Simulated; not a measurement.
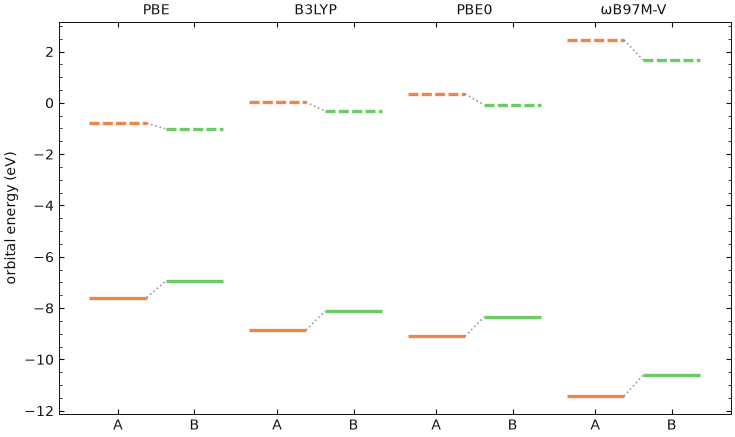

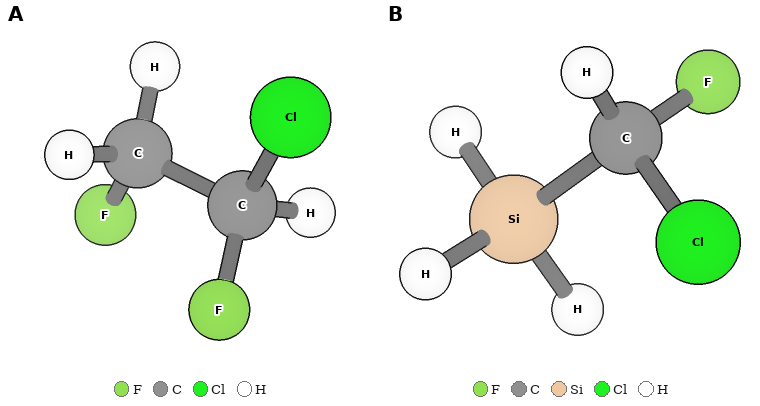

One change: A, C₂H₃ClF₂ (SMILES FC[C@H](F)Cl), becomes B, CH₄ClFSi (SMILES F[C@@H]([SiH3])Cl). CH₂F (bound through C) on C is replaced by SiH₃. HOMO (solid) and LUMO (dashed) computed in def2-TZVPP at PBE0-D4/def2-TZVP geometries, both minima by their frequencies, gas phase. Empty levels above zero depend strongly on the basis.

Question: What does the change do to HOMO and LUMO?

Answer: PBE: the HOMO rises by 0.65 eV, the LUMO falls by 0.22 eV, and the separation goes from 6.79 to 5.93 eV. B3LYP: the HOMO rises by 0.74 eV, the LUMO falls by 0.35 eV, and the separation goes from 8.89 to 7.81 eV. PBE0: the HOMO rises by 0.76 eV, the LUMO falls by 0.42 eV, and the separation goes from 9.45 to 8.27 eV. ωB97M-V: the HOMO rises by 0.83 eV, the LUMO falls by 0.79 eV, and the separation goes from 13.89 to 12.27 eV.

Question: Do the functionals agree on the effect?

Answer: They agree on the direction for both levels; the HOMO shift lies between 0.65 and 0.83 eV and the LUMO shift between −0.79 and −0.22 eV, while the separations themselves differ by up to 7.1 eV between functionals.

Note: one conformer of each flexible molecule.
